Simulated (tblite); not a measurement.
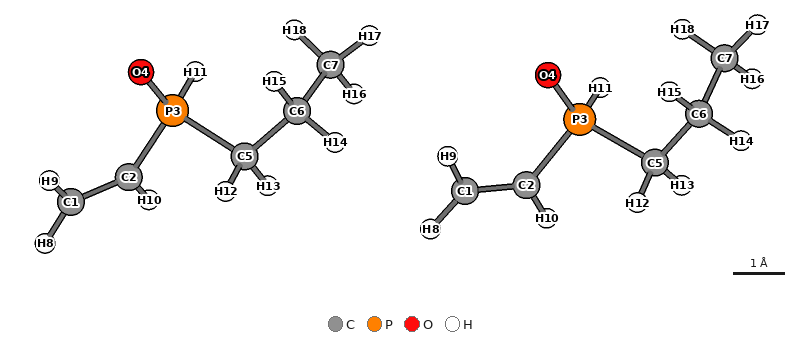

Two geometries of C₅H₁₁OP, drawn at one scale. One is the start of a relaxation, the other its converged end. A ball-and-stick model, seen from a free direction.

Theory: tblite 0.8.0, GFN2-xTB geometry optimisation, gas phase. 

Q: Which geometry has the lower energy?

A: The right one is the relaxed one. H9 moves most after the best rigid fit: 0.51 Å. By element the largest moves are H 0.51 Å, C 0.27 Å, O 0.25 Å, P 0.23 Å. Some distances before and after: C2–P3 1.753 → 1.809 Å, P3–O4 1.509 → 1.463 Å, C1–C2 1.355 → 1.322 Å, P3–H11 1.413 → 1.397 Å. Among the angles between lasting bonds that change: O4–P3–C5 107.5° → 114.7°, C2–P3–C5 99.6° → 104.9°, C1–C2–H10 118.0° → 122.9°. Over 93 geometry steps the energy falls by 6.53 kcal/mol. The run took 0.64 s on 1 thread of Arm Neoverse V1, on a shared host.
